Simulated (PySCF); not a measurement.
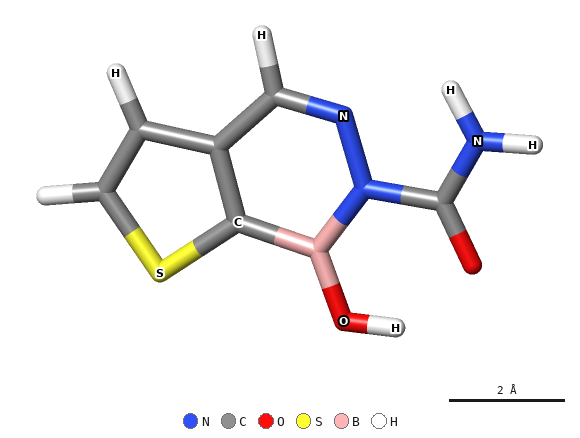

Starting structure of C₆H₆BN₃O₂S. Style: stick. Shown at a tilt.

The start comes from GFN2-xTB. Its atoms were then displaced at random by about 0.01 Å.

The calculation used PySCF 2.14.0, density-fitted response routines, PBE0-D3(BJ)/def2-SVP geometry optimisation, gas phase.

```xyz
19

N    -3.2663    0.7290    0.5654
C    -2.6083   -0.3132    0.1065
O    -3.1441   -1.3503   -0.2636
N    -1.1764   -0.1302    0.0717
N    -0.7938    1.0664    0.5320
C     0.4546    1.3695    0.5470
C     1.5107    0.5042    0.0859
C     2.9123    0.7685    0.0428
C     3.5841   -0.2792   -0.4449
S     2.5652   -1.6068   -0.8994
C     1.1513   -0.7505   -0.3952
B    -0.3089   -1.1758   -0.4307
O    -0.7880   -2.3403   -0.8890
H    -2.7833    1.5696    0.8591
H    -4.2915    0.6972    0.6243
H     0.6967    2.3573    0.9494
H     3.3471    1.6912    0.3831
H     4.6354   -0.3625   -0.6064
H    -1.7275   -2.4373   -0.8173
```

Predict the outcome.

The atom that moves furthest after the best rigid fit is H19 (0.11 Å). By element the largest moves are H 0.11 Å, O 0.06 Å, N 0.06 Å, C 0.04 Å, B 0.02 Å, S 0.01 Å. Near-neighbour distances that change, for instance: O13–H19 0.947 → 0.985 Å, C8–C9 1.337 → 1.368 Å, C2–N4 1.444 → 1.415 Å, N4–B12 1.448 → 1.477 Å. Bond angles that change, for instance: B12–O13–H19 114.7° → 107.6°, H14–N1–H15 119.0° → 123.3°, C2–N1–H14 121.3° → 118.6°. Over 13 geometry steps the energy falls by 4.14 kcal/mol. Cost: 8.3 min on 1 thread of Intel(R) Xeon(R) 6975P-C, on a shared host.

The structure at the end:

```xyz
19

N    -3.3141    0.7142    0.5904
C    -2.6016   -0.3109    0.1038
O    -3.0876   -1.3635   -0.2901
N    -1.2021   -0.1072    0.0660
N    -0.7989    1.1013    0.5255
C     0.4579    1.3901    0.5340
C     1.5042    0.5121    0.0806
C     2.9106    0.7593    0.0504
C     3.5974   -0.3110   -0.4546
S     2.5569   -1.6108   -0.8907
C     1.1609   -0.7465   -0.4043
B    -0.3113   -1.1687   -0.4439
O    -0.7742   -2.3490   -0.8800
H    -2.8221    1.5490    0.8860
H    -4.3176    0.6206    0.6293
H     0.7067    2.3837    0.9201
H     3.3846    1.6826    0.3863
H     4.6744   -0.4033   -0.5939
H    -1.7549   -2.3349   -0.7941
```

The end point in the same view:

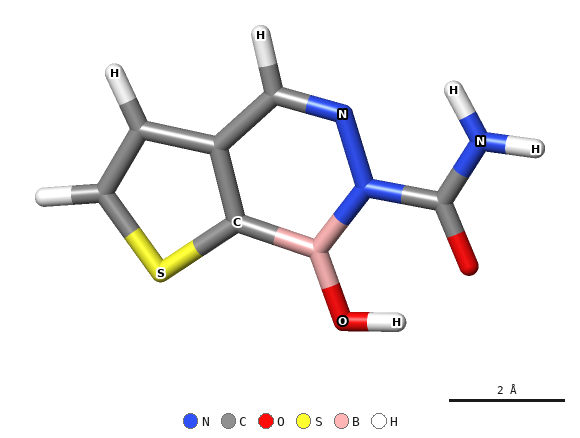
